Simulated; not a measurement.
**Single-point calculation, with input and output: GeSi (part 1 of 2)**

The run: single-point calculation of GeSi (4 atoms in the cell). Method and program: DFT, HSE06, plane waves, PAW, no spin polarisation (unnamed code).

The structure was built on a prototype by a generator. The geometry comes from this level: r2SCAN. Figures and captions count atoms from 1; the log counts them from 0 in places.

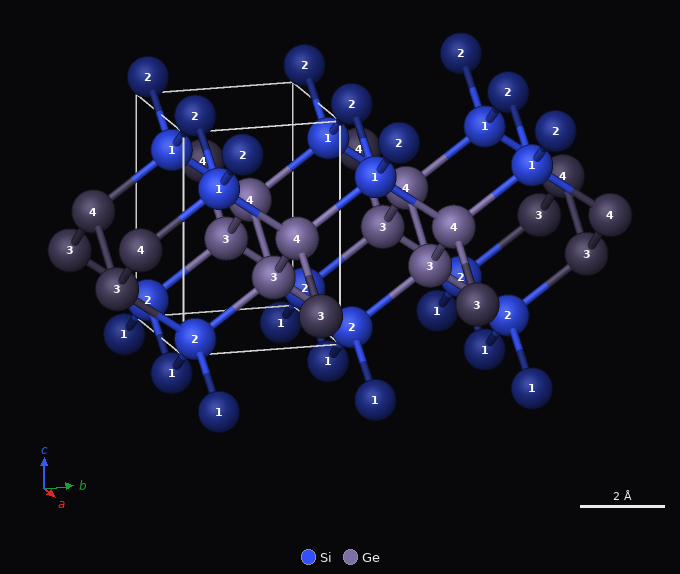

Fig. 1: The input geometry (ball-and-stick view of the cell of the calculation, repeated 2 × 2 × 1, seen slightly off an axis; neighbours outside the cell are drawn fainter; atoms are numbered from 1 in the order of the input). An atom can appear more than once, as a periodic image. Near neighbours in the periodic cell (some may lie outside the picture): Si has 2 Ge at 2.40 Å and 2 Si at 2.37 Å; Ge has 2 Ge at 2.44 Å and 2 Si at 2.40 Å.

Input file
```yaml
crystal:
  lattice:
    - [3.925281352, 0.0, 0.0]
    - [0.0, 3.9305886215, 0.0]
    - [0.0, 0.0, 5.5368564576]
  atoms:
    - { symbol: Si, position: [0.75, 0.0, 0.8799877308] }
    - { symbol: Si, position: [0.25, 0.0, 0.1200122692] }
    - { symbol: Ge, position: [0.25, 0.5, 0.3693836835] }
    - { symbol: Ge, position: [0.75, 0.5, 0.6306163165] }
kpoints:
  mp_grid: { grid: [4, 4, 4] }
  band_path:
    path:
      - [0.0, 0.0, 0.0]
      - [0.5, 0.0, 0.0]
      - [0.5, 0.5, 0.0]
      - [0.0, 0.5, 0.0]
      - [0.0, 0.0, 0.5]
      - [0.5, 0.0, 0.5]
      - [0.5, 0.5, 0.5]
      - [0.0, 0.5, 0.5]
    npoints: 1
hamiltonian:
  xc: hse06
scf:
  occupations: { method: fixed }
  n_extra_bands: 5
output:
  forces: true
  stress: true
  eigenvalues: true
  write_density: true
  write_potential: true
  elf: true
  volumetric_format: npy
```

Machine: 4 threads of Arm Neoverse V1, 24 GiB of memory available, shared host.

Launch command:
```bash
dft run input.yaml --threads 4 --pin off --max-ram 3686MiB --backend cpu --events-out ev --progress --plain --runs-dir out
```

Output
```
Warning: output.stress: scf.convergence.dr2_threshold = 1e-7 eV (the SCF's general default) is looser than the 4e-10 eV advised for a printed stress (1e-10 eV for each atom of the cell: 4). What an SCF threshold leaves in a stress goes as its square root, and in the free energy as the threshold itself, and one threshold admits the most on a small cell: of the crystals measured, under no hybrid functional and no lock of the moments, on runs that ended without the residual-converged pass, on stresses that held no estimate of that error, the worst erred by over 100 MPa in a component at 1e-7 eV an atom and by under 5 at 1e-10. Set scf.convergence.dr2_threshold to 4e-10 eV or tighter. The threshold is an SCF's pass mark: one that does not reach it within its budget of iterations ends unconverged, or closes short of it on a stop that the run arms, and scf.convergence.dr2_threshold's page says what that costs each kind of run
Warning: output.stress: scf.exx.energy_threshold = 1e-6 eV is looser than the 4e-8 eV advised for a stress under a hybrid functional (1e-8 eV for each atom of the cell: 4). Every SCF of the exchange loop can meet its threshold on dr2 while the loop round them stops early: no threshold on dr2 bounds what that leaves in the stress. Set scf.exx.energy_threshold to 4e-8 eV or tighter. The threshold is the loop's pass mark: a loop that does not reach it within its budget of cycles ends unconverged, and scf.exx.energy_threshold's page has the law
scf.n_extra_bands = 5 over 18 filled bands (N_el = 36.0): the run solves 23 bands
Engine: dft, aarch64-unknown-linux-gnu
Pseudopotentials: kind: paw
Pseudopotential: Si, paw, valence charge 4, recommended cutoff 420 eV (normal), Si.paw
Pseudopotential: Ge, paw, valence charge 14, recommended cutoff 420 eV (normal), Ge.paw
Functional definition: HSE06
  parameter a = 0.25
  parameter omega = 0.11/bohr
  exchange = pbe_x - a*pbe_x_sr(omega) + a*exact_x_sr(omega)
  correlation = pbe_c
davidson cushion auto → on  (no smearing: the cushion is to keep the highest requested band from converging to the state above it; pin scf.eigensolver.cushion to override)
Crystal: 4 atoms, lattice volume = 85.426 Å³
Basis set: ecut = 420 eV, 1691 PW (Γ), exchange–correlation on 54×54×80 points (8 copies of the dense FFT grid, shifted against one another)
Bands: 23, of which v1, the nominal top of the filled ones, is band 18 counted from 1 (17 counted from 0)
Symmetry: 8 space group operations
Space group: Pmma (ITA 51), of the structure as read, at distance tolerance 4.4e-5 Å
k-points: 27 of 64
Non-local potential: Si, projectors of the file, l = 0: 2, l = 1: 2, l = 2: 2
Non-local potential: Ge, projectors of the file, l = 0: 2, l = 1: 2, l = 2: 3, l = 3: 1
PAW form: soft (Blöchl's): semilocal exchange-correlation on the pseudo side does not see the compensation charge
PAW frozen core: Si, regenerated for the run's functional, and the local potential with it (the file was generated under x = pbe(κ = 0.804, μ = 0.2195149727645171), c = pbe(β = 0.06672455060314922))
PAW frozen core: Ge, regenerated for the run's functional, and the local potential with it (the file was generated under x = pbe(κ = 0.804, μ = 0.2195149727645171), c = pbe(β = 0.06672455060314922))
PAW one-centre angular grid: Si, 110 points (default); XC on 64 Gauss nodes
PAW one-centre angular grid: Ge, 590 points (default); XC on 64 Gauss nodes
Initial density: superposition of atomic densities (neutral atoms: chi_scale 0, normalization atom), corrected by the library's trained network
Initial wavefunctions: pseudopotential atomic-orbital guess
Functional: x = pbe(κ = 0.804, μ = 0.2195149727645171), c = pbe(β = 0.06672455060314922), warm-up for x = pbe(κ = 0.804, μ = 0.2195149727645171) + 0.25 (exact − pbe) at short range (hse, ω = 0.20786987370883472 Å⁻¹), c = pbe(β = 0.06672455060314922); HSE06 as pw.x's `hse` composes it (authors' and Libxc's form: `xc: wpbeh`)
SCF iter   1: F=—  HF=-9861.341973 eV  |F-HF|=—  |Δ(HF+E_count)|=         —  Δρ=1.33e-3  dr2=1.23e-3  ethr=1.77e-3  ⟨swp⟩=8.0  Hψ=2800  notcnv=0
preconditioner: auto → none  [insulator: Δε(μ)=0.371 eV  Ē_g=8.511 eV  n_scr=20 (ndim 8)  ℏωp=16.1 eV  f_vac=0.004]
SCF iter   2: F=—  HF=-9861.342403 eV  |F-HF|=—  |Δ(HF+E_count)|=   4.30e-4  Δρ=6.48e-4  dr2=2.82e-4  ethr=3.41e-6  ⟨swp⟩=5.5  Hψ=2140  notcnv=0  defer=15
SCF iter   3: F=—  HF=-9861.342507 eV  |F-HF|=—  |Δ(HF+E_count)|=   1.04e-4  Δρ=2.34e-4  dr2=2.03e-4  ethr=7.83e-7  ⟨swp⟩=4.2  Hψ=1680  notcnv=0  defer=2
iter 4 solved again at ethr=1.47e-9 eV; its pass at ethr=5.64e-7 eV (dr2=5.29e-7 eV) is discarded
SCF iter   4: F=-9861.342454 eV  HF=-9861.342454 eV  |F-HF|=3.62e-7  |Δ(HF+E_count)|=   5.29e-5  Δρ=3.61e-5  dr2=6.26e-7  ethr=1.47e-9  ⟨swp⟩=4.7  Hψ=3920  notcnv=0  defer=1
SCF 1 stopped early in 4 iterations: F = -9861.342454 eV  dr2 = 6.26e-7
  greatest PAW one-centre occupation: 0.998 electrons in one spin orbital (limit 2), on the Ge atom at site 3 (counted from 0), in its partial waves of l = 2
Initial density: handed on by an earlier stage of this run
Initial wavefunctions: those handed on with the density
Functional: x = pbe(κ = 0.804, μ = 0.2195149727645171) + 0.25 (exact − pbe) at short range (hse, ω = 0.20786987370883472 Å⁻¹), c = pbe(β = 0.06672455060314922); HSE06 as pw.x's `hse` composes it (authors' and Libxc's form: `xc: wpbeh`)
Exchange kernel: α = 0.2500, screened, ω = 0.2079 Å⁻¹, Wigner–Seitz truncation, v(0) = 1037.4790 eV·Å³, q-mesh 4×4×4, nearest image of the exchange supercell L = 15.70 Å, pair-density grid 18×18×24, without the augmentation charges, whose exchange is taken in its separable form by FFT convolution over the k-point mesh (sized by the pseudopotential files, 27×27×40 at the most), smooth part of the exact exchange by density-matrix convolution
Frozen-core exchange: fock
SCF iter   1: F=—  HF=-9864.121245 eV  |F-HF|=—  |Δ(HF+E_count)|=         —  Δρ=9.08e-3  dr2=2.72e-2  ethr=1.74e-8  ⟨swp⟩=9.5  Hψ=4247  notcnv=0
preconditioner: auto → none  [insulator: Δε(μ)=0.917 eV  Ē_g=9.753 eV  n_scr=20 (ndim 8)  ℏωp=16.1 eV  f_vac=0.004]
SCF iter   2: F=—  HF=-9864.101087 eV  |F-HF|=—  |Δ(HF+E_count)|=   2.02e-2  Δρ=2.64e-3  dr2=5.89e-3  ethr=1.74e-8  ⟨swp⟩=6.3  Hψ=3320  notcnv=0  defer=2
SCF iter   3: F=—  HF=-9864.100281 eV  |F-HF|=—  |Δ(HF+E_count)|=   8.05e-4  Δρ=1.39e-3  dr2=1.68e-3  ethr=1.74e-8  ⟨swp⟩=5.7  Hψ=2862  notcnv=0  defer=1
SCF iter   4: F=—  HF=-9864.112079 eV  |F-HF|=—  |Δ(HF+E_count)|=   1.18e-2  Δρ=1.52e-3  dr2=8.39e-4  ethr=1.74e-8  ⟨swp⟩=6.3  Hψ=3108  notcnv=0  defer=3
SCF iter   5: F=—  HF=-9864.111787 eV  |F-HF|=—  |Δ(HF+E_count)|=   2.92e-4  Δρ=6.24e-4  dr2=1.49e-4  ethr=1.74e-8  ⟨swp⟩=4.1  Hψ=2563  notcnv=0  defer=1
SCF iter   6: F=—  HF=-9864.111733 eV  |F-HF|=—  |Δ(HF+E_count)|=   5.43e-5  Δρ=1.35e-4  dr2=3.44e-5  ethr=1.74e-8  ⟨swp⟩=4.0  Hψ=2117  notcnv=0
SCF iter   7: F=—  HF=-9864.111944 eV  |F-HF|=—  |Δ(HF+E_count)|=   2.11e-4  Δρ=1.26e-4  dr2=1.40e-5  ethr=1.74e-8  ⟨swp⟩=5.1  Hψ=2233  notcnv=0
SCF iter   8: F=-9864.111939 eV  HF=-9864.111939 eV  |F-HF|=1.37e-7  |Δ(HF+E_count)|=   4.58e-6  Δρ=1.17e-5  dr2=9.07e-7  ethr=1.74e-8  ⟨swp⟩=3.4  Hψ=1639  notcnv=0
SCF 2 stopped early in 8 iterations: F = -9864.111939 eV  dr2 = 9.07e-7
  Residual-converged pass: ⟨swp⟩=3.6  Hψ=1750  notcnv=0  max |occ|·‖R‖ = 6.6e-6 eV (tolerance 6.7e-6 eV)  dr2=9.00e-7  dr2_onsite=3.76e-8  max |Δocc| = 0.0e0
hybrid outer 1: dexx = +1.390e-2 eV, tail = 5.48e-5 eV
Exchange kernel: α = 0.2500, screened, ω = 0.2079 Å⁻¹, Wigner–Seitz truncation, v(0) = 1037.4790 eV·Å³, q-mesh 4×4×4, nearest image of the exchange supercell L = 15.70 Å, pair-density grid 18×18×24, without the augmentation charges, whose exchange is taken in its separable form by FFT convolution over the k-point mesh (sized by the pseudopotential files, 27×27×40 at the most), smooth part of the exact exchange by density-matrix convolution
Frozen-core exchange: fock
SCF iter   1: F=—  HF=-9864.112332 eV  |F-HF|=—  |Δ(HF+E_count)|=         —  Δρ=6.21e-5  dr2=2.61e-6  ethr=7.61e-7  ⟨swp⟩=2.9  Hψ=1430  notcnv=0
preconditioner: auto → none  [insulator: Δε(μ)=0.957 eV  Ē_g=9.765 eV  n_scr=20 (ndim 8)  ℏωp=16.1 eV  f_vac=0.005]
SCF iter   2: F=—  HF=-9864.112337 eV  |F-HF|=—  |Δ(HF+E_count)|=   5.07e-6  Δρ=1.20e-5  dr2=3.43e-7  ethr=3.98e-9  ⟨swp⟩=4.3  Hψ=2387  notcnv=0
SCF iter   3: F=—  HF=-9864.112338 eV  |F-HF|=—  |Δ(HF+E_count)|=   9.23e-7  Δρ=4.93e-6  dr2=2.01e-8  ethr=2.31e-10  ⟨swp⟩=4.3  Hψ=1643  notcnv=0  defer=6
SCF iter   4: F=—  HF=-9864.112338 eV  |F-HF|=—  |Δ(HF+E_count)|=   4.40e-8  Δρ=2.49e-6  dr2=3.86e-9  ethr=3.35e-11  ⟨swp⟩=4.1  Hψ=1790  notcnv=0  defer=8
SCF iter   5: F=—  HF=-9864.112338 eV  |F-HF|=—  |Δ(HF+E_count)|=  2.82e-10  Δρ=1.00e-6  dr2=1.37e-8  ethr=7.56e-12  ⟨swp⟩=3.1  Hψ=1514  notcnv=0  defer=1
SCF iter   6: F=-9864.112338 eV  HF=-9864.112338 eV  |F-HF|=1.18e-10  |Δ(HF+E_count)|=   3.75e-8  Δρ=2.60e-7  dr2=6.13e-11  ethr=1.00e-12  ⟨swp⟩=5.0  Hψ=2099  notcnv=0
SCF 3 converged in 6 iterations: F = -9864.112338 eV  dr2 = 6.13e-11
  Residual-converged pass: ⟨swp⟩=2.0  Hψ=1224  notcnv=0  max |occ|·‖R‖ = 6.2e-7 eV (tolerance 6.3e-7 eV)  dr2=6.09e-11  dr2_onsite=7.14e-11  max |Δocc| = 0.0e0
```

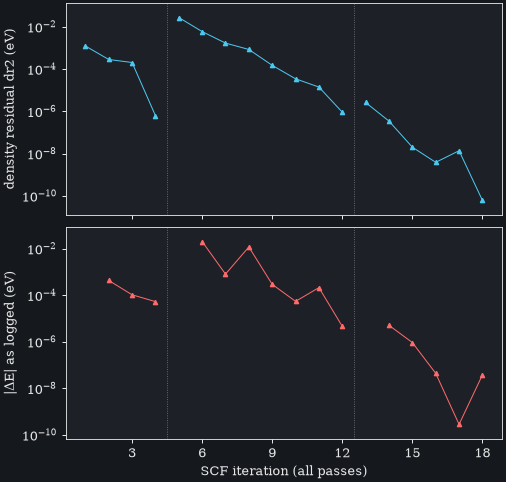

Fig. 2: Convergence of the self-consistent field: density residual dr2 and size of the energy change against the SCF iteration. The run starts with a semilocal functional; after that each stretch between dotted lines is one SCF of the hybrid functional between two exact rebuilds of the exchange operator by the outer loop. Early passes are stopped at a loose threshold. The passes take 4, 8 and 6 iterations.

```
hybrid outer 2: dexx = +1.002e-6 eV, tail = 2.16e-8 eV, Δε = 2.84e-3 eV (about 7.57e-5 eV left of the loop's levels), ΔF = 3.54e-3 eV/Å (tail 5.99e-4)
NSCF: frozen V_eff on 8 k-points
hybrid SCF converged: 2 outer / 14 inner (+4 warm-up), last move |dexx| = 1.00e-6 eV, tail = 2.16e-8 eV
Stability not checked: this state was not tested for a lower state beside it, because the functional holds exact exchange (a hybrid, or Hartree-Fock), whose exchange loop this test does not read (fock_operator; see scf.lower_state_search)
Free energy (F): -9864.112334 eV
Frozen-core exchange: fock
Harris-Foulkes:  -9864.112334 eV  (|F-HF|=1.18e-10)
Internal energy: -9864.112334 eV  (E = F + TS)
E sigma→0 (E₀):  -9864.112334 eV
Fermi energy:    7.163394 eV
--- Per-component energies (eV) ---
  E_band       = -386.209112
  E_kinetic    = 302.252831
  E_local      = -5654.372838  (includes V_loc(G=0)·N_el)
  E_nonlocal   = 890.426252
  E_hartree    = 2510.368099
  E_xc         = -211.630346
  E_vxc        = -180.201673  (∫ρ·V_xc dr)
  E_exx        = -120.220138  (= α·E_x^exact, valence–valence)
  E_paw        = -4999.055573  (= ΣΔE_a)
  E_vpaw       = -524.609929  (= ΣTr[D̂ρ^β])
  E_aug_tail   = 0.000589  (compensation charges beyond the density's cutoff)
  E_ewald      = -2581.032229
  E_core_change = -0.848980  (= ΣΔE_core)
  E_smearing   = -0.000000  (= −TS)
  E_closure    = -0.000000  (closes the sum)
  Σ components = -9864.112334   (vs F -9864.112334, Δ=-1.82e-12)
--- Forces (eV/Å), atoms counted from 1 ---
  atom   1  Si    -0.00000000     0.00000000     0.03289057
  atom   2  Si     0.00000000    -0.00000000    -0.03289057
  atom   3  Ge     0.00000000     0.00000000    -0.01940117
  atom   4  Ge    -0.00000000    -0.00000000     0.01940117
  max |Σ_I F_I| component: 0.00e0 eV/Å
--- Stress (GPa, compression-positive) ---
        0.640191       0.000000      -0.000000
        0.000000       0.675183       0.000000
       -0.000000       0.000000      -0.410000
  P = ⅓ Tr σ = 0.3018 GPa (3.018 kbar)
--- Band table (eV; the first three rows and the last of 27) ---
```

Timing: the HSE06 single point behind this (4 atoms in its input) took 47 s of wall time on 4 threads of Arm Neoverse V1. The machine was shared, so the time is rough. The unnamed code was a development build.
